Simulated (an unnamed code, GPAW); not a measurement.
# Ba2PF (model structure): optical spectrum from first principles, part 2 of 3

Aim: the dielectric function of Ba2PF (model structure), and the optical constants that follow from it. The cell was made here by substitution or stacking, whether or not such a phase is known. It was built so: All Cl replaced by F and N replaced by P in the R-3m structure of Ba2NCl. The cell is first relaxed with the unnamed code.

GPAW 26.7.0; DFT, PBE, plane-wave PAW (GPAW data sets), scalar-relativistic, RPA, optical limit.

So far: The structure; Relaxation.

## Step 3: Ground state

The self-consistent density comes first; it also tells whether there is a gap, which decides the occupations and the need for a Drude term.

This step: DFT, PBE, plane-wave PAW (GPAW data sets), scalar-relativistic, ground state (GPAW 26.7.0).

Input file gs.py:

```python
from ase import Atoms
from ase.dft.bandgap import bandgap
from gpaw import GPAW, PW, FermiDirac

atoms = Atoms(['Ba', 'Ba', 'P', 'F'],
              cell=[[2.255600876796, 1.302271773402, 6.799575530700],
                    [-2.255600876796, 1.302271773402, 6.799575530700],
                    [0.000000000000, -2.604543546805, 6.799575530700]],
              scaled_positions=[[0.748134231800, 0.748134231800, 0.748134231800],
                                [0.251865768200, 0.251865768200, 0.251865768200],
                                [0.500000000000, 0.500000000000, 0.500000000000],
                                [0.000000000000, 0.000000000000, 0.000000000000]],
              pbc=[True, True, True])
atoms.calc = GPAW(mode=PW(500), xc='PBE', kpts={'size': (6, 6, 6), 'gamma': True},
                  occupations=FermiDirac(0.05), maxiter=150, txt='gs.txt')
print('energy (eV)', atoms.get_potential_energy())
print('Fermi level (eV)', atoms.calc.get_fermi_level())
print('valence electrons', atoms.calc.get_number_of_electrons())
print('gap (eV)', bandgap(atoms.calc, output=None)[0])
print('direct gap (eV)', bandgap(atoms.calc, direct=True, output=None)[0])
atoms.calc.write('gs.gpw')
```

The run is started by

```sh
> OMP_NUM_THREADS=1 python gs.py
```

Numbers of over 12 decimals in the logs are rounded to 6 here.

Log:

```text
__  _  _
 | _ |_)|_||  |
 |__||  | ||/\| - 26.7.0

Versions:
  Python: 3.12.14
  ASE:    3.29.0
  Numpy:  2.5.5
  Scipy:  1.18.1
  Libxc:  7.0.0

Input parameters:
  mode=PW(ecut=500.0),
  kpts=MonkhorstPack(size=(6, 6, 6), gamma=True),
  maxiter=150,
  occupations=Occupations(name='fermi-dirac', width=0.05, fixmagmom=False),
  xc=XC(name='PBE')

Diagonalizing LCAO Hamiltonian
Converting LCAO to pw mode

       Ba

       P

       Ba

       F

Atoms  # Å, Bohr magnetons
|   | symbol |         x |         y |         z |    initial magnetic moments |
| 0 |     Ba | -0.000000 | -0.000000 | 15.260986 | ( 0.0000,  0.0000,  0.0000) |
| 1 |     Ba | -0.000000 | -0.000000 |  5.137741 | ( 0.0000,  0.0000,  0.0000) |
| 2 |      P |  0.000000 | -0.000000 | 10.199363 | ( 0.0000,  0.0000,  0.0000) |
| 3 |      F |  0.000000 |  0.000000 |  0.000000 | ( 0.0000,  0.0000,  0.0000) |

Unit cell  # Å
| periodic |         x |         y |        z |  lengths |    angles |
|      yes |  2.255601 |  1.302272 | 6.799576 | 7.281337 | 36.091750 |
|      yes | -2.255601 |  1.302272 | 6.799576 | 7.281337 | 36.091750 |
|      yes |  0.000000 | -2.604544 | 6.799576 | 7.281337 | 36.091750 |

Number of symmetries: 12
Symmetry operations  # r_c * U_cc + t_c -> r_c
|    | kind |            matrix            |
|  0 |  E   |  1, 0, 0,  0, 1, 0,  0, 0, 1 |
|  1 |  σ   |  1, 0, 0,  0, 0, 1,  0, 1, 0 |
|  2 |  σ   |  0, 1, 0,  1, 0, 0,  0, 0, 1 |
|  3 |  C3  |  0, 1, 0,  0, 0, 1,  1, 0, 0 |
|  4 |  C3  |  0, 0, 1,  1, 0, 0,  0, 1, 0 |
|  5 |  σ   |  0, 0, 1,  0, 1, 0,  1, 0, 0 |
|  6 |  C2  |  0, 0,-1,  0,-1, 0, -1, 0, 0 |
|  7 |  S6  |  0, 0,-1, -1, 0, 0,  0,-1, 0 |
|  8 |  S6  |  0,-1, 0,  0, 0,-1, -1, 0, 0 |
|  9 |  C2  |  0,-1, 0, -1, 0, 0,  0, 0,-1 |
| 10 |  C2  | -1, 0, 0,  0, 0,-1,  0,-1, 0 |
| 11 |  i   | -1, 0, 0,  0,-1, 0,  0, 0,-1 |

BZ-sampling:
  Number of BZ points: 216
  Number of IBZ points: 32

  Monkhorst-Pack size: [6, 6, 6]
  Monkhorst-Pack shift: [0.083333, 0.083333, 0.083333]

K-points  # in reciprocal-cell coordinates
|     |                                coordinates |     weight |
|   0 | (  0.00000000,   0.00000000,   0.00000000) | 0.00462963 |
|   1 | (  0.16666667,   0.00000000,  -0.16666667) | 0.02777778 |
|   2 | (  0.16666667,   0.00000000,   0.00000000) | 0.02777778 |
|   3 | (  0.16666667,   0.16666667,  -0.16666667) | 0.02777778 |
|   4 | (  0.16666667,   0.16666667,   0.00000000) | 0.02777778 |
|   5 | (  0.16666667,   0.16666667,   0.16666667) | 0.00925926 |
|   6 | (  0.33333333,  -0.16666667,  -0.16666667) | 0.02777778 |
|   7 | (  0.33333333,   0.00000000,  -0.33333333) | 0.02777778 |
|   8 | (  0.33333333,   0.00000000,  -0.16666667) | 0.05555556 |
|   9 | (  0.33333333,   0.00000000,   0.00000000) | 0.02777778 |
| ... |                                            |            |
|  31 | (  0.50000000,   0.50000000,   0.50000000) | 0.00462963 |

Plane wave coefficients: 3060
Cutoff: 500.0 eV

Spin-components: 1 (collinear spins)
Bands:           18
Projectors:      22
Spin-degeneracy: 2
Datatype:        complex128

Parallelization:
  kpt:    1
  domain: 1
  band:   1

Density:
  Valence electrons: 32.0
  Components: 1
  Grid points: [40 40 40]
  Charge: 0.0  # |e|

Potential:
  Grid points: [40 40 40]

species:
  Ba:
    name:    Barium
    id:
    Z:       56.0
    valence: 10
    core:    46
    charge:  0.0  # [|e|]
    compensation charges:
      type: gauss
      rc: 0.37  # [Å]
      lmax: 2
    cutoffs:
      filter: 2.06  # [Å]
      core: 2.33  # [Å]
    projectors
    | kind |    occ | energy [eV] | rcut [Å] |
    |   5s |  2.000 |     -33.644 |    1.164 |
    |   6s |  2.000 |      -3.229 |    1.164 |
    |   5p |  6.000 |     -18.744 |    1.164 |
    |    p |        |       0.000 |    1.164 |
    |    d |        |       0.000 |    1.164 |
    |    d |        |      27.211 |    1.164 |

    Using partial waves for Ba as LCAO basis

  P:
    name:    Phosphorus
    id:
    Z:       15.0
    valence: 5
    core:    10
    charge:  0.0  # [|e|]
    compensation charges:
      type: gauss
      rc: 0.30  # [Å]
      lmax: 2
    cutoffs:
      filter: 1.69  # [Å]
      core: 1.81  # [Å]
    projectors
    | kind |    occ | energy [eV] | rcut [Å] |
    |   3s |  2.000 |     -13.968 |    0.953 |
    |   3p |  3.000 |      -5.506 |    0.953 |
    |    s |        |      13.244 |    0.953 |
    |    p |        |      21.705 |    0.953 |
    |    d |        |       0.000 |    0.953 |

    Using partial waves for P as LCAO basis

  F:
    name:    Fluorine
    id:
    Z:       9.0
    valence: 7
    core:    2
    charge:  0.0  # [|e|]
    compensation charges:
      type: gauss
      rc: 0.20  # [Å]
      lmax: 2
    cutoffs:
      filter: 1.14  # [Å]
      core: 0.74  # [Å]
    projectors
    | kind |    occ | energy [eV] | rcut [Å] |
    |   2s |  2.000 |     -29.898 |    0.635 |
    |   2p |  5.000 |     -11.110 |    0.635 |
    |    s |        |      -2.687 |    0.635 |
    |    p |        |      16.102 |    0.635 |
    |    d |        |       0.000 |    0.635 |

    Using partial waves for F as LCAO basis

Reference energy: -454572.679466  # eV

eigensolver:
  PPCG
  Converge bands: occupied
  niter=2

density mixing:
  MSR1-Mixer
  Pratt-step length: 0.05
  Maximum mixing coefficient: 0.75
  Old densities: 10
  SVD Regularization: 0.005
  Good broyden scale: 1.0
  Trust region scale: 1.0
  Backstep threshold: 4.0
  History deletion threshold: 6.0
  Fourier metric: weight=20.0, sigma=0.015

occupation numbers:
  Fermi-Dirac:
    width: 0.0500  # eV

poisson solver:
  ecut: 4000.0  # eV

xc functional:
  name: PBE with 2 nearest neighbor stencil

convergence criteria:
- Maximum [total energy] change in last 3 cyles: 0.0005 eV / valence electron
- Maximum integral of absolute [dens]ity change: 0.0001 electrons / valence electron
- Maximum integral of absolute [eigenst]ate change: 4e-08 eV^2 / valence electron
maximum number of iterations: 150

SCF iterations
|iter     |      energy | eigst |  dens |
|iter:   1||  -20.448944 | -0.24 |       |
|iter:   2||  -19.988224 | -1.79 | -0.97 |
|iter:   3||  -18.711994 | -0.81 | -1.02 |
|iter:   4||  -18.720885 | -2.34 | -1.46 |
|iter:   5||  -18.735938 | -2.63 | -1.75 |
|iter:   6||  -18.734748c| -3.22 | -2.34 |
|iter:   7||  -18.735346c| -4.68 | -2.68 |
|iter:   8||  -18.735354c| -5.58 | -3.30 |
|iter:   9||  -18.735359c| -6.74 | -3.76 |
|iter:  10||  -18.735360c| -7.75c| -4.26c|

Converged in 10 steps
Energy contributions relative to reference atoms: (reference = -454572.679466)

Energy contributions:
  Kinetic:          19.252975
  Coulomb:         -14.921582
  Zero:              0.109966
  External:          0.000000
  Xc:              -23.176719
  Entropy:          -0.000002
  Spinorbit:         0.000000
  ----------------------------
  Free energy:     -18.735361
  Extrapolated:    -18.735360

dipole moment: (0.000000, 0.000000, -61.037841)  # |e|*Ang

Fermi level: 6.374
Eigenvalues  # (at kpt = [0.000, 0.000, 0.000])
| band index |      eig [eV] | occ [0-2] |
|          0 |       -21.403 |     2.000 |
|        ... |               |           |
|          8 |        -6.392 |     2.000 |
|          9 |        -1.760 |     2.000 |
|         10 |         1.171 |     2.000 |
|         11 |         1.171 |     2.000 |
|         12 |         1.202 |     2.000 |
|         13 |         4.773 |     2.000 |
|         14 |         5.729 |     2.000 |
|         15 |         5.729 |     2.000 |
|         16 |         7.628 |     0.000 |
|         17 |         9.233 |     0.000 |

Gap: 1.105 eV
Transition (v -> c):
  (s=0, k=22, n=15, [0.50, 0.17, 0.17]) -> (s=0, k=28, n=16, [0.50, 0.50, 0.00])
Direct/indirect transitions are different
Direct gap: 1.161 eV
Transition at: (s=0, k=28, n=15, [0.50, 0.50, 0.00])

--- standard output ---
energy (eV) -18.735360
Fermi level (eV) 6.373532
valence electrons 32.0
gap (eV) 1.105368
direct gap (eV) 1.161268
```

This step gave:

```
energy                 : -18.74 eV
Fermi energy           : 6.374 eV
gap on the k-mesh      : 1.105 eV
direct gap on the mesh : 1.161 eV
electrons              : 32
```

There is a gap, 1.11 eV on this mesh (points off the mesh can give less), so no carriers' term is needed.

## Step 4: Bands for the response

At the fixed density, many empty bands are solved on the mesh of the response, since the spectrum sums over them.

This step: DFT, PBE, plane-wave PAW (GPAW data sets), scalar-relativistic, bands at fixed density (GPAW 26.7.0).

Input file nscf.py:

```python
from ase.dft.bandgap import bandgap
from gpaw import GPAW, FermiDirac

calc = GPAW('gs.gpw').fixed_density(kpts={'size': (8, 8, 8), 'gamma': True}, nbands=78, convergence={'bands': 72},
                                    occupations=FermiDirac(0.001), txt='nscf.txt')
print('gap (eV)', bandgap(calc, output=None)[0])
print('direct gap (eV)', bandgap(calc, direct=True, output=None)[0])
print('top band over the Fermi level (eV)', min(calc.get_eigenvalues(kpt=k)[71] for k in range(len(calc.get_ibz_k_points()))) - calc.get_fermi_level())
calc.write('full.gpw', mode='all')
```

The run is started by

```sh
> OMP_NUM_THREADS=1 python nscf.py
```

Log:

```text
Diagonalizing LCAO Hamiltonian
Converting LCAO to pw mode
convergence criteria:
- Maximum integral of absolute [eigenst]ate change: 4e-08 eV^2 / valence electron
maximum number of iterations: 150

SCF iterations
|iter     |      energy | eigst |  dens |
|iter:   1||             | +3.76 |       |
|iter:   2||             | +2.55 |       |
|iter:   3||             | +1.57 |       |
|iter:   4||             | +0.68 |       |
|iter:   5||             | +0.02 |       |
|iter:   6||             | -0.55 |       |
|iter:   7||             | -1.13 |       |
|iter:   8||             | -1.63 |       |
|iter:   9||             | -2.16 |       |
|iter:  10||             | -2.66 |       |
|iter:  11||             | -3.20 |       |
|iter:  12||             | -3.70 |       |
|iter:  13||             | -4.22 |       |
|iter:  14||             | -4.71 |       |
|iter:  15||             | -5.23 |       |
|iter:  16||             | -5.73 |       |
|iter:  17||             | -6.24 |       |
|iter:  18||             | -6.70 |       |
|iter:  19||             | -7.13 |       |
|iter:  20||             | -7.49c|       |
SCF steps: 20
  __  _  _
 | _ |_)|_||  |
 |__||  | ||/\| - 26.7.0

Versions:
  Python: 3.12.14
  ASE:    3.29.0
  Numpy:  2.5.5
  Scipy:  1.18.1
  Libxc:  7.0.0

Input parameters:
  mode=PW(ecut=500.0),
  convergence={'bands': 72},
  gpts=array([40, 40, 40]),
  kpts=MonkhorstPack(size=(8, 8, 8), gamma=True),
  maxiter=150,
  nbands=78,
  occupations=Occupations(name='fermi-dirac', width=0.001, fixmagmom=False),
  parallel={},
  xc=XC(name='PBE')

--- standard output ---
gap (eV) 1.106028
direct gap (eV) 1.161268
top band over the Fermi level (eV) 27.456252
```

Read-outs, printed or worked out from the files:

```
gap on the k-mesh : 1.106 eV
```

## Step 5: Dielectric function, RPA

Local fields let the induced charge screen the field inside the cell, which as a rule lowers ε, most along directions where the density is uneven.

This step: DFT, PBE, plane-wave PAW (GPAW data sets), scalar-relativistic, RPA, optical limit (GPAW 26.7.0).

Input file df.py:

```python
from gpaw.response.df import DielectricFunction

df = DielectricFunction('full.gpw', frequencies={'type': 'nonlinear', 'domega0': 0.03, 'omega2': 8},
                        ecut=60,
                        eta=0.1,
                        nbands=72,
                        txt='df.txt')
for direction in ['x', 'z']:
    df.get_dielectric_function(xc='RPA', direction=direction, filename=f'df_{direction}.csv')
```

The run is started by

```sh
> OMP_NUM_THREADS=1 python df.py
```

Log:

```text
Using integrator: PointIntegrator
NonLinearFrequencyDescriptor(from 0.000 to 57.539 eV, 483 points)
Nonperiodic BCs:  [False False False]
Using integrator: PointIntegrator
NonLinearFrequencyDescriptor(from 0.000 to 57.539 eV, 483 points)
Nonperiodic BCs:  [False False False]

Calculating chi0 body with:
    Ground state adapter containing:
    Number of spins: 1
    Number of kpoints: 512
    Number of irreducible kpoints: 65
    Number of completely occupied states: 16
    Number of partially occupied states: 16

    Linear response parametrization:
    q_c: [0.0, 0.0, 0.0]
    Number of frequency points: 483
    Planewave cutoff: 60.0
    Number of bands: 72
    Number of planewaves: 129
    Broadening (eta): 0.1

Integrating chi0 body.

Symmetries of q_c:
    Direct symmetries (Uq -> q): 12
    Indirect symmetries (TUq -> q): 0
In total 12 allowed symmetries.

65 groups of equivalent kpoints. 87.3046875% reduction.

Integral kind: spectral function

Calculating chi0 optical extensions with:
    Ground state adapter containing:
    Number of spins: 1
    Number of kpoints: 512
    Number of irreducible kpoints: 65
    Number of completely occupied states: 16
    Number of partially occupied states: 16

    Linear response parametrization:
    Number of frequency points: 483
    Planewave cutoff: 60.0
    Number of bands: 72
    Number of planewaves: 129
    Broadening (eta): 0.1
Integrating chi0 head and wings.

Symmetries of q_c:
    Direct symmetries (Uq -> q): 12
    Indirect symmetries (TUq -> q): 0
In total 12 allowed symmetries.

65 groups of equivalent kpoints. 87.3046875% reduction.

Integral kind: spectral function wings
```

This step gave:

- electronic dielectric constant ε∞, mean over x, y and z (by symmetry where fewer were run): 5.683

Some rows of df_x.csv (energy; Re and Im without local fields; Re and Im with them):

```text
0.000000, 7.154098, -0.000000, 6.081550, -0.000000
0.555532, 7.442411, 0.119261, 6.304593, 0.092147
1.143969, 9.029389, 1.394466, 7.525994, 1.075766
1.768324, 7.933902, 3.908431, 6.879654, 2.813736
2.431988, 6.185316, 4.935438, 5.468939, 3.969471
3.138794, 5.786748, 4.500875, 5.146636, 3.329958
3.893091, 3.739667, 4.740619, 3.681021, 3.781624
4.699832, 3.354747, 5.506543, 3.494544, 4.357251
5.564682, 1.734393, 5.206460, 2.479629, 4.331654
6.494155, -0.573342, 5.121414, 0.838868, 5.717973
7.495775, -0.809198, 2.191551, -1.361086, 2.549522
8.578281, 0.162318, 1.422307, -0.155631, 1.402380
9.751884, 0.727951, 1.142037, 0.392640, 0.876026
11.028587, 0.477343, 0.894423, 0.404268, 0.795296
12.422601, 1.026563, 0.643944, 0.785039, 0.608882
13.950874, 1.975843, 1.194413, 1.120681, 0.834041
15.633783, 1.424850, 1.938923, 1.013406, 0.924329
17.496047, 0.619417, 1.930559, 0.893986, 0.862619
19.567954, -0.598587, 1.447365, 0.907798, 0.945265
```

The Im ε has structure finer than the step of the table below, so its rows give means over 2 eV, whole bins alone (the curve runs from 0 to 21.9 eV). Peaks (eV: height): E ∥ x 2.4: 3.97, 6.4: 5.79, 20.8: 1.42; E ∥ z 3.6: 5.82, 5.0: 3.39, 7.0: 4.36.

Sum at mesh points, not converged in k; values under the direct gap are tails of Lorentzian lines. Table of Im ε by photon energy; means over each step:

| photon energy (eV) | E ∥ x | E ∥ z |
| --- | --- | --- |
| 2 | 2.66 | 1.50 |
| 4 | 3.93 | 3.70 |
| 6 | 4.82 | 2.49 |
| 8 | 2.13 | 3.26 |
| 10 | 0.971 | 1.26 |
| 12 | 0.697 | 0.851 |
| 14 | 0.799 | 0.895 |
| 16 | 0.854 | 1.17 |
| 18 | 0.887 | 0.931 |
| 20 | 1.08 | 0.980 |

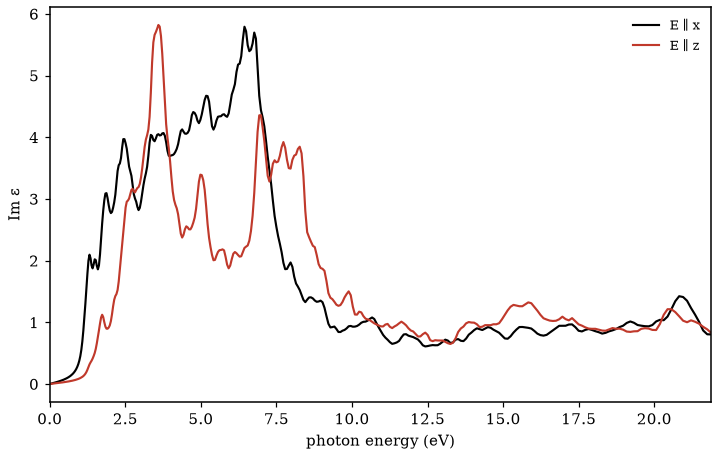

Im ε, plotted against photon energy.

[end of part 2 of 3]

[Machine, clock and banner lines and Python warnings are left out of the logs.]

[Logs are printed without paths, hosts, clocks, repeated set-up lines and the standing remarks that a program may print on its own settings, such as how far it seeks lower states.]

[Hosts, paths, dates, database ids (printed as entryN), source tags and the programs' standing remarks are cut or masked in the printed files.]
